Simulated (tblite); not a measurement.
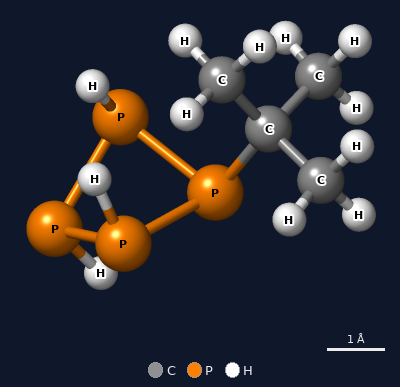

C₄H₁₂P₄, before the relaxation. The picture is a ball-and-stick view, seen from a free direction.

Method: GFN2-xTB geometry optimisation, gas phase in tblite.

```xyz
20

C    -1.8247    0.3977    0.9433
C    -0.5928    0.4355    0.0168
C    -0.5917    1.7783   -0.7242
C    -0.7366   -0.6837   -1.0184
P     0.9250    0.4057    1.1307
P     1.1072   -1.7677    1.7238
P     3.3487   -1.2844    1.5043
P     2.6170   -0.0826   -0.3022
H    -2.7502    0.4980    0.3598
H    -1.9098   -0.5419    1.5058
H    -1.8270    1.2167    1.6735
H    -0.5634    2.6326   -0.0383
H     0.2411    1.8727   -1.4075
H    -1.5114    1.8900   -1.3256
H    -1.6649   -0.5529   -1.5832
H     0.0739   -0.6993   -1.7292
H    -0.7985   -1.6792   -0.5497
H     0.9610   -2.4227    0.4806
H     3.4224   -0.2224    2.4468
H     2.0699   -1.1798   -1.0088
```

Where does the relaxation end?

Answer. H19 moves most after the best rigid fit: 0.45 Å. Largest moves by element: H 0.45 Å, P 0.35 Å, C 0.08 Å. Near-neighbour distances that change, for instance: P6–P7 2.303 → 2.208 Å, P7–P8 2.290 → 2.207 Å, P5–P8 2.270 → 2.224 Å, P5–P6 2.260 → 2.224 Å. Among the angles between lasting bonds that change: P6–P7–P8 82.8° → 92.2°, P6–P5–P8 84.2° → 91.3°, P7–P6–H18 96.6° → 89.8°. Over 56 geometry steps the energy falls by 10.9 kcal/mol.

Final geometry:

```xyz
20

C    -1.8541    0.3697    0.9201
C    -0.6552    0.4259   -0.0263
C    -0.6096    1.7641   -0.7633
C    -0.7347   -0.7170   -1.0313
P     0.8677    0.4380    1.1111
P     1.1061   -1.5970    1.9752
P     3.1862   -1.4568    1.2492
P     2.6786    0.1704   -0.1522
H    -2.7841    0.4530    0.3594
H    -1.8630   -0.5726    1.4682
H    -1.8108    1.1839    1.6418
H    -0.5558    2.5897   -0.0554
H     0.2652    1.8125   -1.4118
H    -1.5017    1.8903   -1.3752
H    -1.6462   -0.6130   -1.6190
H     0.1086   -0.7002   -1.7212
H    -0.7705   -1.6848   -0.5320
H     0.7735   -2.3735    0.8561
H     3.5987   -0.5940    2.2703
H     2.1963   -0.7781   -1.0653
```

The end point in the same view:

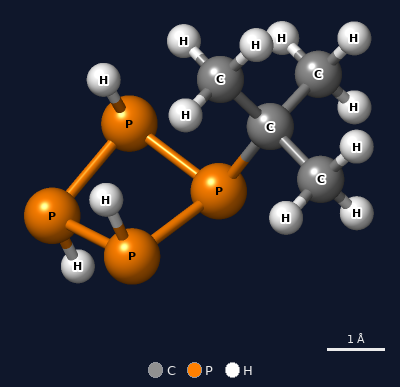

The GFN2-xTB geometry optimisation behind this (20 atoms in its input) took 0.49 s of wall time on one thread of Arm Neoverse V2, with a peak memory of 0.18 GiB. The host was shared with other jobs, which can slow a run.
